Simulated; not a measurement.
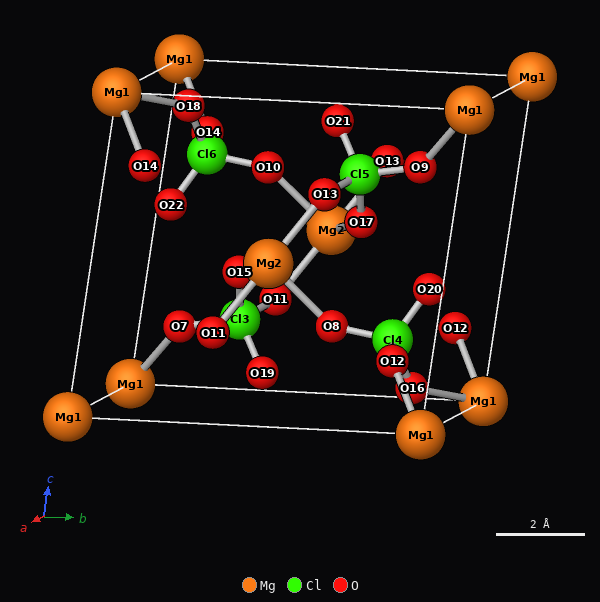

Fig. 1: The input geometry (ball-and-stick view of the cell of the calculation, seen slightly off an axis; atoms are numbered from 1 in the order of the input). Near neighbours in the crystal (not all of them lie inside the picture): Mg has 6 O at 2.07 to 2.08 Å; Cl has 4 O at 1.42 to 1.48 Å; O has 1 Cl at 1.46 to 1.48 Å and 1 Mg at 2.07 to 2.08 Å; O has 1 Cl at 1.42 Å.

**Field-gradient calculation, with input and output: MgCl$_{2}$O$_{8}$ (part 1 of 2)**

- system: MgCl$_{2}$O$_{8}$ (P2₁/c, 22 atoms in the cell)
- method: DFT, r2SCAN, plane-wave PAW, default files, scalar-relativistic, no spin polarisation

It belongs to a series of runs on one base structure; here: functional r2SCAN at the relaxed positions. Figures and captions count atoms from 1; the log counts them from 0 in places.

## Input
```yaml
crystal:
  lattice:
    - [4.85705, 0.0, 0.0]
    - [0.0, 8.41719, 0.0]
    - [-3.7892867554, 0.0, 6.9011297876]
  atoms:
    - { symbol: Mg, position: [0.0, 0.0, 0.0] }
    - { symbol: Mg, position: [0.0, 0.5, 0.5] }
    - { symbol: Cl, position: [0.3088141664, 0.3309772117, 0.2477980378] }
    - { symbol: Cl, position: [0.6911858336, 0.8309772117, 0.2522019622] }
    - { symbol: Cl, position: [0.6911858336, 0.6690227883, 0.7522019622] }
    - { symbol: Cl, position: [0.3088141664, 0.1690227883, 0.7477980378] }
    - { symbol: O, position: [0.279298054, 0.1593591171, 0.2134653205] }
    - { symbol: O, position: [0.720701946, 0.6593591171, 0.2865346795] }
    - { symbol: O, position: [0.720701946, 0.8406408829, 0.7865346795] }
    - { symbol: O, position: [0.279298054, 0.3406408829, 0.7134653205] }
    - { symbol: O, position: [0.05428712, 0.3809525771, 0.2861570535] }
    - { symbol: O, position: [0.94571288, 0.8809525771, 0.2138429465] }
    - { symbol: O, position: [0.94571288, 0.6190474229, 0.7138429465] }
    - { symbol: O, position: [0.05428712, 0.1190474229, 0.7861570535] }
    - { symbol: O, position: [0.6094971549, 0.3559476551, 0.4266986949] }
    - { symbol: O, position: [0.3905028451, 0.8559476551, 0.0733013051] }
    - { symbol: O, position: [0.3905028451, 0.6440523449, 0.5733013051] }
    - { symbol: O, position: [0.6094971549, 0.1440523449, 0.9266986949] }
    - { symbol: O, position: [0.2967039044, 0.414378655, 0.0869742803] }
    - { symbol: O, position: [0.7032960956, 0.914378655, 0.4130257197] }
    - { symbol: O, position: [0.7032960956, 0.585621345, 0.9130257197] }
    - { symbol: O, position: [0.2967039044, 0.085621345, 0.5869742803] }
kpoints:
  mp_grid: { grid: [6, 3, 4] }
scf:
  occupations: { method: fermi_dirac, width: 0.02 }
hamiltonian:
  xc: r2scan
  pseudopotentials: { kind: paw }
output:
  forces: true
  stress: true
  populations: true
  efg:
    quadrupole_moments_barn: { Mg: 0.1994, Cl: -0.08112, O: -0.02558 }
    contact_densities: true
  write_density: true
  write_potential: true
  elf: true
  volumetric_format: npy
```

Hardware: 2 threads of Intel Xeon @ 2.50GHz (Skylake/Cascade Lake), 189 GiB of memory available, shared host.

Launch command:
```bash
dft run input.yaml --threads 2 --pin off --max-ram 5120MiB --backend cpu --events-out ev --progress --plain --runs-dir out
```

## The program's output
```
Engine: dft, x86_64-unknown-linux-gnu
Pseudopotentials: kind: paw
Pseudopotential: Mg, paw, valence charge 10, recommended cutoff 500 eV (meta_gga), Mg.paw
Pseudopotential: Cl, paw, valence charge 7, recommended cutoff 500 eV (meta_gga), Cl.paw
Pseudopotential: O, paw, valence charge 6, recommended cutoff 500 eV (meta_gga), O.paw
Functional definition: r2SCAN
  parameter k0 = 0.174
  parameter k1 = 0.065
  parameter a1 = 4.9479
  exchange = r2scan_x(k0 = k0, k1 = k1, a1 = a1)
  correlation = r2scan_c
Crystal: 22 atoms, lattice volume = 282.137 Å³
Basis set: ecut = 500 eV, 7151 PW (Γ), exchange–correlation on 144×256×240 points (64 copies of the dense FFT grid, shifted against one another)
Bands: 94, of which v1, the nominal top of the filled ones, is band 72 counted from 1 (71 counted from 0)
Symmetry: 4 space group operations
Space group: P21/c (ITA 14), of the structure as read, at distance tolerance 6.6e-5 Å
k-points: 28 of 72
Non-local potential: Mg, projectors of the file, l = 0: 3, l = 1: 2, l = 2: 1
Non-local potential: Cl, projectors of the file, l = 0: 2, l = 1: 2, l = 2: 2
Non-local potential: O, projectors of the file, l = 0: 2, l = 1: 2, l = 2: 1
PAW form: soft (Blöchl's): semilocal exchange-correlation on the pseudo side does not see the compensation charge
PAW frozen core: Mg, regenerated for the run's functional (the file was generated under x = pbe(κ = 0.804, μ = 0.2195149727645171), c = pbe(β = 0.06672455060314922))
PAW frozen core: Cl, regenerated for the run's functional (the file was generated under x = pbe(κ = 0.804, μ = 0.2195149727645171), c = pbe(β = 0.06672455060314922))
PAW frozen core: O, regenerated for the run's functional (the file was generated under x = pbe(κ = 0.804, μ = 0.2195149727645171), c = pbe(β = 0.06672455060314922))
PAW one-centre angular grid: Mg, 302 points (default); XC on 224 Gauss nodes
PAW one-centre angular grid: Cl, 302 points (default); XC on 160 Gauss nodes
PAW one-centre angular grid: O, 302 points (default); XC on 160 Gauss nodes
Initial density: superposition of atomic densities (neutral atoms: chi_scale 0, normalization atom), corrected by the library's trained network
Initial wavefunctions: pseudopotential atomic-orbital guess
Functional: x = r2scan, c = r2scan; τ floored in thin density (d = 2e-4 eV/Å³)
SCF iter   1: F=—  HF=-17253.885103 eV  |F-HF|=—  |Δ(HF+E_count)|=         —  Δρ=1.03e-2  dr2=3.24e-1  dr2_τ=2.40e0  ethr=1.77e-3  ⟨swp⟩=6.0  Hψ=12059  notcnv=0  defer=17
preconditioner: auto → Resta (q_TF=auto, 2.439 Å⁻¹)  ε∞=3.0  [insulator: Δε(μ)=6.360 eV  Ē_g=17.844 eV  σ=0.020 eV  W_gap=1.00  n_scr=68 (ndim 8)  ℏωp=25.0 eV  f_vac=0.164  D(μ)=0.00/eV (n_scr^D=0)  ε∞_Penn≈3.0]
SCF iter   2: F=—  HF=-17254.133108 eV  |F-HF|=—  |Δ(HF+E_count)|=   2.48e-1  Δρ=5.12e-3  dr2=2.43e-2  dr2_τ=1.26e-2  ethr=2.25e-4  ⟨swp⟩=2.1  Hψ=4997  notcnv=0  defer=456
SCF iter   3: F=—  HF=-17254.125333 eV  |F-HF|=—  |Δ(HF+E_count)|=   7.77e-3  Δρ=2.13e-3  dr2=6.50e-3  dr2_τ=6.36e-4  ethr=1.69e-5  ⟨swp⟩=2.0  Hψ=4057  notcnv=0  defer=456
SCF iter   4: F=—  HF=-17254.124711 eV  |F-HF|=—  |Δ(HF+E_count)|=   6.22e-4  Δρ=5.87e-4  dr2=6.80e-4  dr2_τ=1.19e-4  ethr=4.51e-6  ⟨swp⟩=2.0  Hψ=3388  notcnv=0  defer=456
SCF iter   5: F=—  HF=-17254.124664 eV  |F-HF|=—  |Δ(HF+E_count)|=   4.76e-5  Δρ=1.86e-4  dr2=8.74e-5  dr2_τ=1.62e-5  ethr=4.73e-7  ⟨swp⟩=2.0  Hψ=3960  notcnv=0  defer=456
SCF iter   6: F=—  HF=-17254.124838 eV  |F-HF|=—  |Δ(HF+E_count)|=   1.74e-4  Δρ=6.52e-5  dr2=8.95e-6  dr2_τ=8.04e-7  ethr=6.07e-8  ⟨swp⟩=2.0  Hψ=3501  notcnv=0  defer=456
SCF iter   7: F=—  HF=-17254.124841 eV  |F-HF|=—  |Δ(HF+E_count)|=   2.36e-6  Δρ=1.81e-5  dr2=7.29e-7  dr2_τ=9.73e-8  ethr=6.22e-9  ⟨swp⟩=2.0  Hψ=4146  notcnv=0  defer=456
SCF iter   8: F=—  HF=-17254.124841 eV  |F-HF|=—  |Δ(HF+E_count)|=   2.78e-8  Δρ=6.78e-6  dr2=1.06e-7  dr2_τ=1.38e-8  ethr=6.94e-11  ⟨swp⟩=17.1  Hψ=22634  notcnv=0
SCF iter   9: F=-17254.124841 eV  HF=-17254.124841 eV  |F-HF|=1.31e-9  |Δ(HF+E_count)|=   2.28e-8  Δρ=2.28e-6  dr2=1.21e-8  dr2_τ=1.76e-9  ethr=6.94e-11  ⟨swp⟩=9.0  Hψ=16506  notcnv=0
SCF 1 converged in 9 iterations: F = -17254.124841 eV  dr2 = 1.21e-8
  greatest PAW one-centre occupation: 1.000 electrons in one spin orbital (limit 2), on the Mg atom at site 0 (counted from 0), in its partial waves of l = 0
```

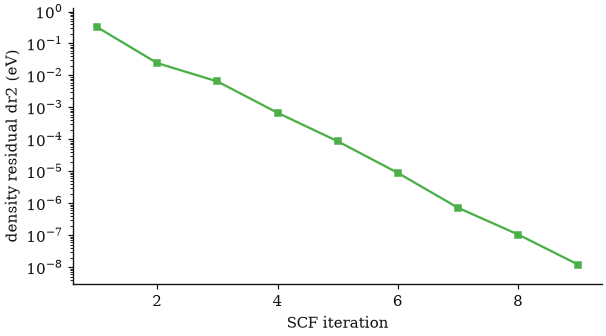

Fig. 2: Convergence of the self-consistent field: density residual dr2 against the SCF iteration. The residual falls at every step.

```
SCF converged after 9 iterations
Free energy (F): -17254.124841 eV
Harris-Foulkes:  -17254.124841 eV  (|F-HF|=1.31e-9)
Internal energy: -17254.124841 eV  (E = F + TS)
E sigma→0 (E₀):  -17254.124841 eV
Fermi energy:    4.912647 eV
--- Per-component energies (eV) ---
  E_band       = -1647.497656
  E_kinetic    = 3663.428329
  E_local      = -12490.808312  (includes V_loc(G=0)·N_el)
  E_nonlocal   = 1070.304105
  E_hartree    = 4472.526254
  E_xc         = -1633.979555
  E_vxc        = -2307.516178  (∫ρ·V_xc dr)
  E_paw        = -5829.831137  (= ΣΔE_a)
  E_vpaw       = -679.000183  (= ΣTr[D̂ρ^β])
  E_aug_tail   = 0.016126  (compensation charges beyond the density's cutoff)
  E_vtau       = 151.024548  (kinetic-family band-sum trace: ∫τ·v_τ [+ j·A + Jᵃ·Aᵃ] dr)
  E_ewald      = -6504.671553
  E_core_change = -1.109098  (= ΣΔE_core)
  E_smearing   = -0.000000  (= −TS)
  E_closure    = 0.000000  (closes the sum)
  Σ components = -17254.124841   (vs F -17254.124841, Δ=0.00e0)
--- Forces (eV/Å), atoms counted from 1 ---
  atom   1  Mg     0.00000000     0.00000000     0.00000000
  atom   2  Mg     0.00000000     0.00000000     0.00000000
  atom   3  Cl    -0.01171719    -0.03141012    -0.04341542
  atom   4  Cl     0.01171719    -0.03141012     0.04341542
  atom   5  Cl     0.01171719     0.03141012     0.04341542
  atom   6  Cl    -0.01171719     0.03141012    -0.04341542
  atom   7  O     -0.00749399     0.66670989     0.03966537
  atom   8  O      0.00749399     0.66670989    -0.03966537
  atom   9  O      0.00749399    -0.66670989    -0.03966537
  atom  10  O     -0.00749399    -0.66670989     0.03966537
  atom  11  O      0.64392021    -0.16701520    -0.06163932
  atom  12  O     -0.64392021    -0.16701520     0.06163932
  atom  13  O     -0.64392021     0.16701520     0.06163932
  atom  14  O      0.64392021     0.16701520    -0.06163932
  atom  15  O     -0.31303920    -0.02980534    -0.56179499
  atom  16  O      0.31303920    -0.02980534     0.56179499
  atom  17  O      0.31303920     0.02980534     0.56179499
  atom  18  O     -0.31303920     0.02980534    -0.56179499
  atom  19  O     -0.30280019    -0.42250000     0.63854918
  atom  20  O      0.30280019    -0.42250000    -0.63854918
  atom  21  O      0.30280019     0.42250000    -0.63854918
  atom  22  O     -0.30280019     0.42250000     0.63854918
  max |Σ_I F_I| component: 2.22e-16 eV/Å
--- Stress (GPa, compression-positive) ---
       -2.773389       0.000000       0.020166
        0.000000      -2.332118       0.000000
        0.020166       0.000000      -3.383253
  P = ⅓ Tr σ = -2.8296 GPa (-28.296 kbar)
--- PAW observables at the nuclei: V_zz in 10²¹ V/m², potentials from the cell's mean, atoms counted from 1 ---
  atom   1  Mg V_zz =    -0.211445   η = 0.4046   by run symmetry: allowed   C_q = -1.0195 MHz
            electrostatic potential = -1099.005817 V   contact ρ = 7780.612997 e/Å³
  atom   2  Mg V_zz =    -0.211445   η = 0.4046   by run symmetry: allowed   C_q = -1.0195 MHz
            electrostatic potential = -1099.005817 V   contact ρ = 7780.612997 e/Å³
  atom   3  Cl V_zz =    -2.270648   η = 0.5908   by run symmetry: allowed   C_q = +4.4538 MHz
            electrostatic potential = -1761.242859 V   contact ρ = 24053.814212 e/Å³
  atom   4  Cl V_zz =    -2.270648   η = 0.5908   by run symmetry: allowed   C_q = +4.4538 MHz
            electrostatic potential = -1761.242859 V   contact ρ = 24053.814212 e/Å³
  atom   5  Cl V_zz =    -2.270648   η = 0.5908   by run symmetry: allowed   C_q = +4.4538 MHz
            electrostatic potential = -1761.242859 V   contact ρ = 24053.814212 e/Å³
  atom   6  Cl V_zz =    -2.270648   η = 0.5908   by run symmetry: allowed   C_q = +4.4538 MHz
            electrostatic potential = -1761.242859 V   contact ρ = 24053.814212 e/Å³
  atom   7  O  V_zz =   +20.708482   η = 0.0766   by run symmetry: allowed   C_q = -12.8086 MHz
            electrostatic potential = -617.497936 V   contact ρ = 2154.144003 e/Å³
  atom   8  O  V_zz =   +20.708482   η = 0.0766   by run symmetry: allowed   C_q = -12.8086 MHz
            electrostatic potential = -617.497936 V   contact ρ = 2154.144003 e/Å³
  atom   9  O  V_zz =   +20.708482   η = 0.0766   by run symmetry: allowed   C_q = -12.8086 MHz
            electrostatic potential = -617.497936 V   contact ρ = 2154.144003 e/Å³
  atom  10  O  V_zz =   +20.708482   η = 0.0766   by run symmetry: allowed   C_q = -12.8086 MHz
            electrostatic potential = -617.497936 V   contact ρ = 2154.144003 e/Å³
  atom  11  O  V_zz =   +20.737810   η = 0.0858   by run symmetry: allowed   C_q = -12.8268 MHz
            electrostatic potential = -617.479304 V   contact ρ = 2154.236846 e/Å³
  atom  12  O  V_zz =   +20.737810   η = 0.0858   by run symmetry: allowed   C_q = -12.8268 MHz
            electrostatic potential = -617.479304 V   contact ρ = 2154.236846 e/Å³
  atom  13  O  V_zz =   +20.737810   η = 0.0858   by run symmetry: allowed   C_q = -12.8268 MHz
            electrostatic potential = -617.479304 V   contact ρ = 2154.236846 e/Å³
  atom  14  O  V_zz =   +20.737810   η = 0.0858   by run symmetry: allowed   C_q = -12.8268 MHz
            electrostatic potential = -617.479304 V   contact ρ = 2154.236846 e/Å³
  atom  15  O  V_zz =   +20.961522   η = 0.0452   by run symmetry: allowed   C_q = -12.9652 MHz
            electrostatic potential = -617.430651 V   contact ρ = 2154.258558 e/Å³
  atom  16  O  V_zz =   +20.961522   η = 0.0452   by run symmetry: allowed   C_q = -12.9652 MHz
            electrostatic potential = -617.430651 V   contact ρ = 2154.258558 e/Å³
  atom  17  O  V_zz =   +20.961522   η = 0.0452   by run symmetry: allowed   C_q = -12.9652 MHz
            electrostatic potential = -617.430651 V   contact ρ = 2154.258558 e/Å³
  atom  18  O  V_zz =   +20.961522   η = 0.0452   by run symmetry: allowed   C_q = -12.9652 MHz
            electrostatic potential = -617.430651 V   contact ρ = 2154.258558 e/Å³
  atom  19  O  V_zz =   +19.148190   η = 0.0299   by run symmetry: allowed   C_q = -11.8436 MHz
            electrostatic potential = -617.752046 V   contact ρ = 2157.138892 e/Å³
  atom  20  O  V_zz =   +19.148190   η = 0.0299   by run symmetry: allowed   C_q = -11.8436 MHz
            electrostatic potential = -617.752046 V   contact ρ = 2157.138892 e/Å³
  atom  21  O  V_zz =   +19.148190   η = 0.0299   by run symmetry: allowed   C_q = -11.8436 MHz
            electrostatic potential = -617.752046 V   contact ρ = 2157.138892 e/Å³
  atom  22  O  V_zz =   +19.148190   η = 0.0299   by run symmetry: allowed   C_q = -11.8436 MHz
            electrostatic potential = -617.752046 V   contact ρ = 2157.138892 e/Å³
--- Band table (eV; the first three rows and the last of 28) ---
  k-point 0: bands = ["-73.9350", "-73.9350", "-39.0524", "-39.0524", "-39.0443", "-39.0443", "-39.0356", "-39.0356", "-25.4140", "-25.3573", "-25.3357", "-25.3310", "-19.2642", "-19.1893", "-19.1824", "-19.1623", "-19.0989", "-18.9393", "-18.9302", "-18.8809", "-18.8639", "-18.8493", "-18.8264", "-18.8182", "-9.5576", "-8.8554", "-8.7429", "-8.6335", "-6.3545", "-6.2038", "-6.0459", "-5.9738", "-5.9443", "-5.9032", "-5.8961", "-5.7014", "-5.4923", "-5.2399", "-5.1451", "-5.1132", "-2.0813", "-1.8566", "-1.7547", "-1.7227", "-1.7203", "-1.6519", "-1.2866", "-1.2543", "-1.2092", "-1.1399", "-1.1387", "-1.1095", "-0.9121", "-0.8140", "-0.7557", "-0.6115", "-0.4058", "-0.3357", "-0.2948", "-0.2480", "0.8961", "0.9804", "1.0674", "1.0694", "1.1019", "1.1721", "1.3558", "1.3660", "1.4213", "1.5904", "1.6222", "1.7207", "8.0439", "9.2534", "9.3348", "9.4114", "9.5541", "9.6056", "9.7967", "9.9704", "9.9872", "10.1732", "10.2142", "10.2723", "10.4814", "10.6908", "10.6961", "10.7768", "11.9942", "12.6318", "12.7544", "13.3451", "13.8810", "14.8401"]
```

Run time: the run behind this (22 atoms in its input) took 1.9 min of wall time on 2 threads of Intel Xeon at 2.5 GHz (Skylake/Cascade Lake). The machine was shared with other jobs. The program was a development build.
